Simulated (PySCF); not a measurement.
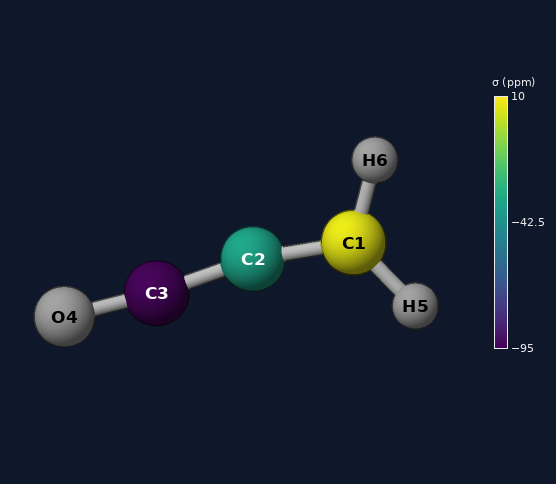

Atoms are coloured by their isotropic NMR shieldings (C only, the others grey). Geometry: a distorted geometry made from a computed GFN2-xTB structure, not a minimum. Properties computed with GIAO PBE0/pcSseg-1 NMR shielding, non-relativistic, gas phase (PySCF 2.14.0).

List the isotropic NMR shieldings of the C atoms.

```
atom  σ (ppm)
  C1      5.6
  C2    −34.5
  C3    −93.4
```

The PBE0/pcSseg-1 NMR shielding run behind this (6 atoms in its input) took 3.4 s of wall time on one thread (processor not recorded).
